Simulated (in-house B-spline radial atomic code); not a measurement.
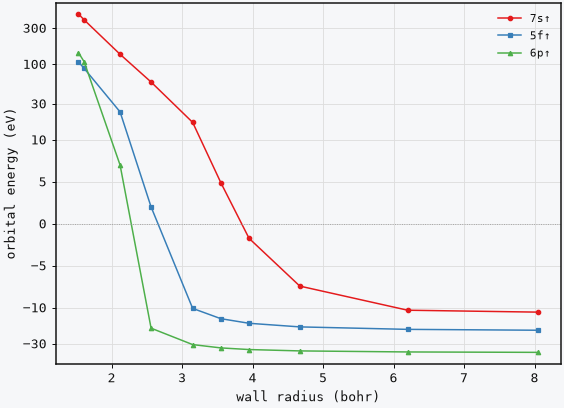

System: the fermium ion Fm⁺, configuration [Rn] 5f12 7s1 (high spin). It is put inside a hard spherical wall of varying radius. Theory: scalar-relativistic (spin-free one-electron X2C) Hartree-Fock, spin-polarised, average of configuration, Fermi nucleus, hard spherical wall, basis-set limit (computed with an in-house B-spline radial code). The plot shows the outer orbital energies (spin up), on a scale that is linear within ±10 eV and logarithmic beyond.

Describe the level shifts under confinement.

The levels rise as the wall closes in: 7s↑ goes from −11.5 eV at 8.05 bohr to 461.0 eV at 1.53 bohr and passes zero between 3.95 and 3.55 bohr. On compression 5f↑ drops below 6p↑ between 2.12 and 1.61 bohr; the level of higher l rises less. The fastest to rise is 7s↑ (by 472.5 eV), the slowest 5f↑ (by 127.1 eV): the wall presses hardest on the most extended orbitals.

Cost: 10 timed runs behind this needed 0.19 to 0.27 s of wall time each (median 0.24 s), on one thread (processor not recorded).
